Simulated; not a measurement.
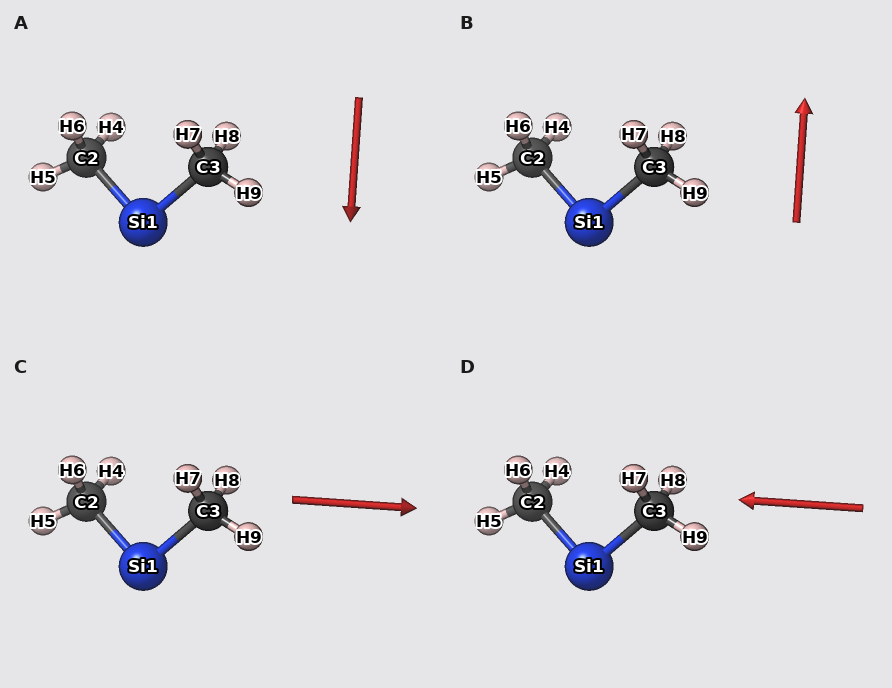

The same molecule four times, each with an arrow. The computed geometry is a stationary point of PBE0-D4/def2-TZVP, a saddle point of order 1. Method: RKS PBE0-D4/def2-TZVP.

> Which arrow points along the dipole moment, from the negative to the positive end?

B. The dipole moment is 1.41 D; it points from the side of Si1 to the side of H4, H6, H7, H8 (the outermost atoms at the two ends).

Run time: the PBE0-D4/def2-TZVP vibrational analysis behind this (9 atoms in its input) took 42 s of wall time on 4 threads (processor not recorded). The program was a development build.
